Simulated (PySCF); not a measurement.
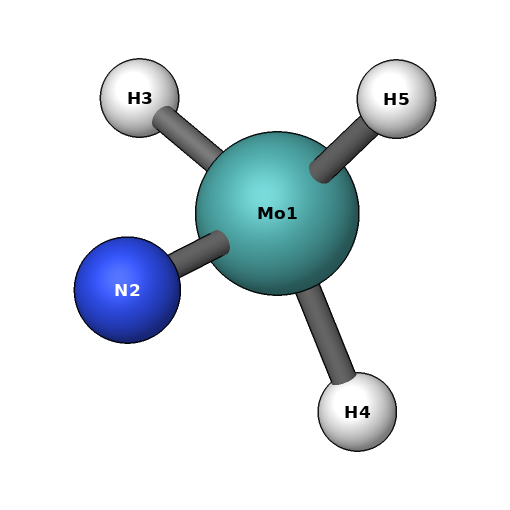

The questions are on atomic polar tensor charges. The species is neutral and a spin singlet. Computed geometry: PBE0/def2-TZVP with core potentials optimisation. Properties computed with RKS-based PBE0, Mo def2-TZVP with ECP28, N def2-TZVP, H def2-TZVP; scalar-relativistic core potentials; density fitting (PySCF 2.14.0).

Give the atomic polar tensor charges atom by atom.

| atom | value (e) |
| --- | --- |
| Mo1 | 1.16 |
| N2 | −0.41 |
| H3 | −0.25 |
| H4 | −0.25 |
| H5 | −0.25 |

The search tried a few shapes and spins; others may lie lower.

Time and hardware: the PySCF run behind this (5 atoms in its input) took 15 s (wall time) on 4 threads (processor not recorded).
